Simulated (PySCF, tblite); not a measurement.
# BGeH₇OSi₂, a cluster model of a defect: infrared bands, NMR shifts, core binding energies, electronic excitations and K edges, part 2 of 3

tblite 0.8.0 and PySCF 2.14.0. Atoms count from 0, parts from 1. Earlier steps stand in the parts before.

### Step 5. Core-electron binding energies: SCAN, X2C

What the job is given:

```
{"job": {"kind": "xps", "holes": 4}, "charge": 0, "multiplicity": 1}
Si     0.148782    -0.944184    -0.894728
O      1.674032    -0.382943    -0.894992
Ge     2.982108     0.419554    -0.079898
B     -1.286664    -1.160502     0.261839
Si    -2.618513     0.278687     0.235899
H      4.107804     0.321932    -1.062267
H      3.252427    -0.322560     1.197668
H      2.532880     1.828831     0.164518
H     -1.691559    -2.254839     0.442665
H     -3.606055     0.170333    -0.861432
H     -3.444928     0.412191     1.451330
H     -2.050315     1.633501     0.039399
```

Method: delta-SCF UKS SCAN, pcX-2 on the ionised atom, pcseg-1 elsewhere, spin-free X2C.

Log:

```text
ground state, core basis on atom 0 (Si), 168 functions
  cycle   1  E = -2778.17512745  |g| = 8.05e-01
  cycle   2  E = -2777.63650127  |g| = 1.66e+00
  cycle   3  E = -2778.33354870  |g| = 1.77e-01
  cycle   4  E = -2778.32410513  |g| = 2.23e-01
  cycle   5  E = -2778.34212773  |g| = 6.63e-02
  cycle   6  E = -2778.34375612  |g| = 9.41e-03
  cycle   7  E = -2778.34378681  |g| = 4.92e-03
  cycle   8  E = -2778.34379803  |g| = 1.13e-03
  cycle   9  E = -2778.34379680  |g| = 1.74e-04
  E(ground) = -2778.50074511 Eh
hole in Si 2p of atom 0
  cycle   1  E = -2774.03689335  |g| = 1.23e+00
  cycle   2  E = -2770.49206666  |g| = 2.04e+00
  cycle   3  E = -2773.29693791  |g| = 1.04e+00
  cycle   4  E = -2774.28171207  |g| = 4.13e-01
  cycle   5  E = -2774.24592473  |g| = 5.14e-01
  cycle   6  E = -2774.37611123  |g| = 9.60e-02
  cycle   7  E = -2774.38007937  |g| = 5.29e-02
  cycle   8  E = -2774.38217681  |g| = 1.06e-02
  cycle   9  E = -2774.38227067  |g| = 2.12e-03
  cycle  10  E = -2774.38227993  |g| = 1.55e-03
  cycle  11  E = -2774.38228523  |g| = 1.05e-03
  cycle  12  E = -2774.38229066  |g| = 9.50e-04
  cycle  13  E = -2774.38229875  |g| = 8.15e-04
  cycle  14  E = -2774.38230415  |g| = 7.99e-04
  cycle  15  E = -2774.38230686  |g| = 8.04e-04
  cycle  16  E = -2774.38230582  |g| = 8.03e-04
  cycle  17  E = -2774.38230257  |g| = 7.68e-04
  cycle  18  E = -2774.38228741  |g| = 7.38e-04
  cycle  19  E = -2774.38228223  |g| = 6.20e-04
  cycle  20  E = -2774.38228329  |g| = 5.42e-04
  cycle  21  E = -2774.38227985  |g| = 4.56e-04
  E(ion) = -2774.55061162 Eh   <S^2> = 0.7637   hole on atom = 1.003   binding energy = 107.489 eV
  2p3/2 = 107.144 eV   2p1/2 = 107.790 eV
ground state, core basis on atom 1 (O), 157 functions
  cycle   1  E = -2778.27900143  |g| = 1.20e-01
  cycle   2  E = -2778.26765602  |g| = 2.17e-01
  cycle   3  E = -2778.27866946  |g| = 6.92e-02
  cycle   4  E = -2778.27972336  |g| = 3.95e-02
  cycle   5  E = -2778.28042910  |g| = 4.25e-03
  cycle   6  E = -2778.28043530  |g| = 1.10e-03
  cycle   7  E = -2778.28043597  |g| = 2.82e-04
  E(ground) = -2778.47491278 Eh
hole in O 1s of atom 1
  cycle   1  E = -2757.64455042  |g| = 2.24e+00
  cycle   2  E = -2756.04620428  |g| = 2.57e+00
  cycle   3  E = -2757.71638494  |g| = 8.67e-01
  cycle   4  E = -2757.37885848  |g| = 1.02e+00
  cycle   5  E = -2758.49594110  |g| = 1.07e-01
  cycle   6  E = -2758.49971218  |g| = 5.66e-02
  cycle   7  E = -2758.50203067  |g| = 2.09e-02
  cycle   8  E = -2758.50244422  |g| = 6.59e-03
  cycle   9  E = -2758.50250568  |g| = 2.97e-03
  cycle  10  E = -2758.50253086  |g| = 1.86e-03
  cycle  11  E = -2758.50255018  |g| = 1.73e-03
  cycle  12  E = -2758.50257560  |g| = 1.71e-03
  cycle  13  E = -2758.50260057  |g| = 1.71e-03
  cycle  14  E = -2758.50261769  |g| = 1.70e-03
  cycle  15  E = -2758.50265429  |g| = 1.71e-03
  cycle  16  E = -2758.50265736  |g| = 1.71e-03
  cycle  17  E = -2758.50266554  |g| = 1.71e-03
  cycle  18  E = -2758.50273367  |g| = 1.78e-03
  cycle  19  E = -2758.50262136  |g| = 1.73e-03
  cycle  20  E = -2758.50230457  |g| = 7.55e-03
  cycle  21  E = -2758.50248402  |g| = 4.04e-03
  cycle  22  E = -2758.50170765  |g| = 2.02e-02
  cycle  23  E = -2758.50170993  |g| = 2.02e-02
  cycle  24  E = -2758.50213401  |g| = 1.19e-02
  cycle  25  E = -2758.50276742  |g| = 3.59e-03
  cycle  26  E = -2758.50283964  |g| = 6.11e-03
  cycle  27  E = -2758.50260562  |g| = 4.85e-03
  cycle  28  E = -2758.50268245  |g| = 5.91e-03
  cycle  29  E = -2758.50281861  |g| = 6.05e-03
  cycle  30  E = -2758.50285811  |g| = 8.21e-03
  cycle  31  E = -2758.50258690  |g| = 5.04e-03
  cycle  32  E = -2758.50236361  |g| = 9.82e-03
  cycle  33  E = -2758.50252702  |g| = 5.71e-03
  cycle  34  E = -2758.50251400  |g| = 5.35e-03
  cycle  35  E = -2758.50253156  |g| = 4.87e-03
  cycle  36  E = -2758.50249332  |g| = 5.71e-03
  cycle  37  E = -2758.50253800  |g| = 5.46e-03
  cycle  38  E = -2758.50248988  |g| = 6.66e-03
  cycle  39  E = -2758.50265518  |g| = 2.65e-03
  cycle  40  E = -2758.50270470  |g| = 2.82e-03
  cycle  41  E = -2758.50281107  |g| = 3.91e-03
  cycle  42  E = -2758.50272655  |g| = 4.35e-03
  cycle  43  E = -2758.50243293  |g| = 7.84e-03
  cycle  44  E = -2758.50209778  |g| = 1.45e-02
  cycle  45  E = -2758.50218058  |g| = 1.28e-02
  cycle  46  E = -2758.50256212  |g| = 5.62e-03
  cycle  47  E = -2758.50141805  |g| = 2.54e-02
  cycle  48  E = -2758.50182818  |g| = 1.94e-02
  cycle  49  E = -2758.50137942  |g| = 2.61e-02
  cycle  50  E = -2758.50115782  |g| = 2.93e-02
hole again with damping 0.5
  cycle   1  E = -2757.64455042  |g| = 2.24e+00
  cycle   2  E = -2756.04620428  |g| = 2.57e+00
  cycle   3  E = -2757.48317361  |g| = 1.09e+00
  cycle   4  E = -2757.66170885  |g| = 9.90e-01
  cycle   5  E = -2757.72860702  |g| = 8.81e-01
  cycle   6  E = -2750.09520319  |g| = 2.42e+00
  cycle   7  E = -2758.36767327  |g| = 4.05e-01
  cycle   8  E = -2758.45743818  |g| = 2.07e-01
  cycle   9  E = -2758.49898650  |g| = 6.13e-02
  cycle  10  E = -2758.50185926  |g| = 2.65e-02
  cycle  11  E = -2758.50243178  |g| = 7.56e-03
  cycle  12  E = -2758.50250497  |g| = 2.07e-03
  cycle  13  E = -2758.50252678  |g| = 1.77e-03
  cycle  14  E = -2758.50255180  |g| = 1.72e-03
  cycle  15  E = -2758.50257362  |g| = 1.71e-03
  cycle  16  E = -2758.50260023  |g| = 1.71e-03
  cycle  17  E = -2758.50261853  |g| = 1.70e-03
  cycle  18  E = -2758.50264427  |g| = 1.71e-03
  cycle  19  E = -2758.50265209  |g| = 1.70e-03
  cycle  20  E = -2758.50265245  |g| = 1.70e-03
  cycle  21  E = -2758.50270536  |g| = 1.75e-03
  cycle  22  E = -2758.50270236  |g| = 1.75e-03
  cycle  23  E = -2758.50267149  |g| = 1.71e-03
  cycle  24  E = -2758.50266481  |g| = 1.76e-03
  cycle  25  E = -2758.50264211  |g| = 2.95e-03
  cycle  26  E = -2758.50260955  |g| = 3.02e-03
  cycle  27  E = -2758.50287408  |g| = 5.37e-03
  cycle  28  E = -2758.50294784  |g| = 7.91e-03
  cycle  29  E = -2758.50259086  |g| = 3.26e-03
  cycle  30  E = -2758.50280637  |g| = 4.86e-03
  cycle  31  E = -2758.50279658  |g| = 3.90e-03
  cycle  32  E = -2758.50275954  |g| = 3.79e-03
  cycle  33  E = -2758.50271599  |g| = 3.83e-03
  cycle  34  E = -2758.50267075  |g| = 3.88e-03
  cycle  35  E = -2758.50259051  |g| = 4.37e-03
  cycle  36  E = -2758.50269033  |g| = 4.10e-03
  cycle  37  E = -2758.50280770  |g| = 4.69e-03
  cycle  38  E = -2758.50297374  |g| = 7.00e-03
  cycle  39  E = -2758.50297346  |g| = 6.64e-03
  cycle  40  E = -2758.50293015  |g| = 8.83e-03
  cycle  41  E = -2758.50297937  |g| = 6.47e-03
  cycle  42  E = -2758.50292920  |g| = 5.26e-03
  cycle  43  E = -2758.50289348  |g| = 5.52e-03
  cycle  44  E = -2758.50278420  |g| = 3.77e-03
  cycle  45  E = -2758.50281677  |g| = 3.73e-03
  cycle  46  E = -2758.50277408  |g| = 3.13e-03
  cycle  47  E = -2758.50280076  |g| = 3.34e-03
  cycle  48  E = -2758.50280511  |g| = 3.27e-03
  cycle  49  E = -2758.50280137  |g| = 3.33e-03
  cycle  50  E = -2758.50279766  |g| = 3.33e-03
  cycle  51  E = -2758.50280137  |g| = 3.48e-03
  cycle  52  E = -2758.50261460  |g| = 3.33e-03
  cycle  53  E = -2758.50255042  |g| = 3.66e-03
  cycle  54  E = -2758.50253752  |g| = 3.66e-03
  cycle  55  E = -2758.50247132  |g| = 4.21e-03
  cycle  56  E = -2758.50265619  |g| = 3.03e-03
  cycle  57  E = -2758.50278071  |g| = 4.38e-03
  cycle  58  E = -2758.50275307  |g| = 3.67e-03
  cycle  59  E = -2758.50257228  |g| = 3.44e-03
  cycle  60  E = -2758.50249434  |g| = 3.61e-03
  cycle  61  E = -2758.50250947  |g| = 3.60e-03
  cycle  62  E = -2758.50249974  |g| = 3.56e-03
  cycle  63  E = -2758.50249650  |g| = 3.60e-03
  cycle  64  E = -2758.50255381  |g| = 3.03e-03
  cycle  65  E = -2758.50256562  |g| = 2.82e-03
  cycle  66  E = -2758.50262055  |g| = 2.57e-03
  cycle  67  E = -2758.50263146  |g| = 2.79e-03
  cycle  68  E = -2758.50290993  |g| = 5.63e-03
  cycle  69  E = -2758.50275068  |g| = 2.93e-03
  cycle  70  E = -2758.50280392  |g| = 3.76e-03
  cycle  71  E = -2758.50218823  |g| = 1.05e-02
  cycle  72  E = -2758.50222454  |g| = 9.78e-03
  cycle  73  E = -2758.50222172  |g| = 9.80e-03
  cycle  74  E = -2758.50240576  |g| = 5.39e-03
  cycle  75  E = -2758.50233982  |g| = 6.90e-03
  cycle  76  E = -2758.50231573  |g| = 7.44e-03
  cycle  77  E = -2758.50252423  |g| = 3.46e-03
  cycle  78  E = -2758.50278838  |g| = 3.72e-03
  cycle  79  E = -2758.50276617  |g| = 3.61e-03
  cycle  80  E = -2758.50268039  |g| = 2.71e-03
hole again, all orbitals by overlap
  cycle   1  E = -2757.64455042  |g| = 2.24e+00
  cycle   2  E = -2756.04620428  |g| = 2.57e+00
  cycle   3  E = -2757.48317361  |g| = 1.09e+00
  cycle   4  E = -2757.66170885  |g| = 9.90e-01
  cycle   5  E = -2757.72860702  |g| = 8.81e-01
  cycle   6  E = -2754.17167883  |g| = 2.15e+00
  cycle   7  E = -2757.79680076  |g| = 8.64e-01
  cycle   8  E = -2758.47760885  |g| = 1.52e-01
  cycle   9  E = -2758.49129405  |g| = 1.03e-01
  cycle  10  E = -2758.50222038  |g| = 1.74e-02
  cycle  11  E = -2758.50247126  |g| = 4.82e-03
  cycle  12  E = -2758.50250749  |g| = 2.03e-03
  cycle  13  E = -2758.50252720  |g| = 1.78e-03
  cycle  14  E = -2758.50254884  |g| = 1.72e-03
  cycle  15  E = -2758.50257414  |g| = 1.71e-03
  cycle  16  E = -2758.50260356  |g| = 1.70e-03
  cycle  17  E = -2758.50263042  |g| = 1.71e-03
  cycle  18  E = -2758.50264798  |g| = 1.71e-03
  cycle  19  E = -2758.50266376  |g| = 1.70e-03
  cycle  20  E = -2758.50280373  |g| = 2.64e-03
  cycle  21  E = -2758.50286644  |g| = 3.95e-03
  cycle  22  E = -2758.50288883  |g| = 4.53e-03
  cycle  23  E = -2758.50275912  |g| = 4.18e-03
  cycle  24  E = -2758.50220969  |g| = 1.06e-02
  cycle  25  E = -2758.50212870  |g| = 1.22e-02
  cycle  26  E = -2758.50216182  |g| = 1.16e-02
  cycle  27  E = -2758.50231413  |g| = 8.64e-03
  cycle  28  E = -2758.50227573  |g| = 9.31e-03
  cycle  29  E = -2758.50224979  |g| = 9.80e-03
  cycle  30  E = -2758.50291108  |g| = 4.16e-03
  cycle  31  E = -2758.50296768  |g| = 7.10e-03
  cycle  32  E = -2758.50300002  |g| = 4.01e-03
  cycle  33  E = -2758.50301179  |g| = 3.33e-03
  cycle  34  E = -2758.50291922  |g| = 4.08e-03
  cycle  35  E = -2758.50299919  |g| = 2.38e-03
  cycle  36  E = -2758.50301071  |g| = 2.26e-03
  cycle  37  E = -2758.50301521  |g| = 2.52e-03
  cycle  38  E = -2758.50302091  |g| = 1.86e-03
  cycle  39  E = -2758.50301876  |g| = 1.72e-03
  cycle  40  E = -2758.50302407  |g| = 8.23e-04
  cycle  41  E = -2758.50302798  |g| = 3.02e-04
  E(ion) = -2758.69832812 Eh   <S^2> = 0.9374   hole on atom = 1.000   binding energy = 538.148 eV
ground state, core basis on atom 3 (B), 157 functions
  cycle   1  E = -2778.23131263  |g| = 1.53e-01
  cycle   2  E = -2778.20996511  |g| = 3.40e-01
  cycle   3  E = -2778.23443845  |g| = 4.65e-02
  cycle   4  E = -2778.23508467  |g| = 2.98e-02
  cycle   5  E = -2778.23551237  |g| = 3.41e-03
  cycle   6  E = -2778.23551622  |g| = 6.73e-04
  cycle   7  E = -2778.23551775  |g| = 2.25e-04
  E(ground) = -2778.43394244 Eh
hole in B 1s of atom 3
  cycle   1  E = -2770.64186572  |g| = 1.17e+00
  cycle   2  E = -2768.27064520  |g| = 2.04e+00
  cycle   3  E = -2770.93820854  |g| = 4.85e-01
  cycle   4  E = -2770.97357542  |g| = 5.42e-01
  cycle   5  E = -2771.09419695  |g| = 1.40e-01
  cycle   6  E = -2771.10748563  |g| = 4.74e-02
  cycle   7  E = -2771.11149143  |g| = 3.57e-02
  cycle   8  E = -2771.11389859  |g| = 2.50e-02
  cycle   9  E = -2771.11604533  |g| = 9.75e-03
  cycle  10  E = -2771.11611114  |g| = 3.23e-03
  cycle  11  E = -2771.11612113  |g| = 1.27e-03
  cycle  12  E = -2771.11612374  |g| = 4.28e-04
  E(ion) = -2771.31284596 Eh   <S^2> = 1.4825   hole on atom = 1.000   binding energy = 193.775 eV
ground state, core basis on atom 4 (Si), 168 functions
  cycle   1  E = -2778.33534370  |g| = 2.87e-01
  cycle   2  E = -2778.33344335  |g| = 7.67e-02
  cycle   3  E = -2778.32036868  |g| = 1.82e-01
  cycle   4  E = -2778.33559704  |g| = 2.43e-02
  cycle   5  E = -2778.33572558  |g| = 7.66e-03
  cycle   6  E = -2778.33574177  |g| = 2.11e-03
  cycle   7  E = -2778.33574400  |g| = 7.09e-04
  cycle   8  E = -2778.33574337  |g| = 1.19e-04
  E(ground) = -2778.49157375 Eh
hole in Si 2p of atom 4
  cycle   1  E = -2774.09410965  |g| = 1.23e+00
  cycle   2  E = -2773.64769766  |g| = 1.22e+00
  cycle   3  E = -2774.15973191  |g| = 5.53e-01
  cycle   4  E = -2774.36309718  |g| = 2.94e-01
  cycle   5  E = -2774.41742814  |g| = 1.37e-01
  cycle   6  E = -2774.42977460  |g| = 3.48e-02
  cycle   7  E = -2774.43021807  |g| = 2.45e-02
  cycle   8  E = -2774.43069389  |g| = 4.22e-03
  cycle   9  E = -2774.43070690  |g| = 1.17e-03
  cycle  10  E = -2774.43070889  |g| = 8.57e-04
  cycle  11  E = -2774.43071431  |g| = 8.80e-04
  cycle  12  E = -2774.43070164  |g| = 6.05e-04
  cycle  13  E = -2774.43069403  |g| = 2.90e-04
  E(ion) = -2774.59712083 Eh   <S^2> = 0.7522   hole on atom = 1.002   binding energy = 105.973 eV
  2p3/2 = 105.778 eV   2p1/2 = 106.402 eV
```

Run time: 3.5 min. Hardware: 1 thread of Intel Xeon at 2.70GHz, shared host; peak memory 0.61 GiB.

The holes in one table. −ε is the ground-state orbital energy:

```csv
hole,stands for,environment,ΔSCF (eV; 2p as the shell's mean),−ε (eV),⟨S²⟩
Si2p on Si0,Si0,"silicon bonded to B, O",107.36,97.2,0.764
O1s on O1,O1,"oxygen bonded to Ge, Si",538.15 (doubtful),517.5,0.937
B1s on B3,B3,"boron bonded to 2 Si, H",193.77 (doubtful),179.7,1.483
Si2p on Si4,Si4,"silicon bonded to B, 3 H",105.99,95.5,0.752
```

Doubtful: the ion did not converge, its hole moved, or its ⟨S²⟩ is well above 0.75.

With the spin-orbit splitting: Si0 2p3/2 107.14, 2p1/2 107.79 eV; Si4 2p3/2 105.78, 2p1/2 106.40 eV. The table gives each 2p level as the mean over the whole 2p shell (two parts 2p3/2, one part 2p1/2), which differs a little from the single hole in the log.

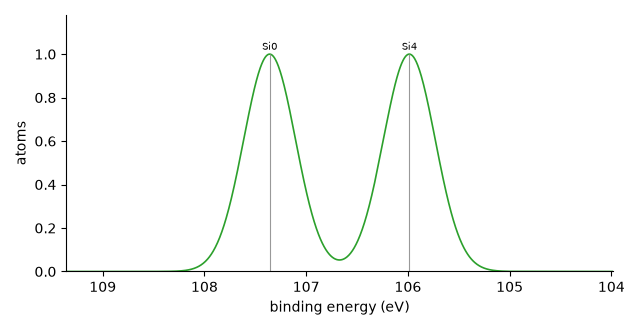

The Si2p photoelectron lines, weighted by the number of atoms. Lines are broadened to a width of 0.60 eV (Gaussian).

(Part 2 of 3 ends here.)
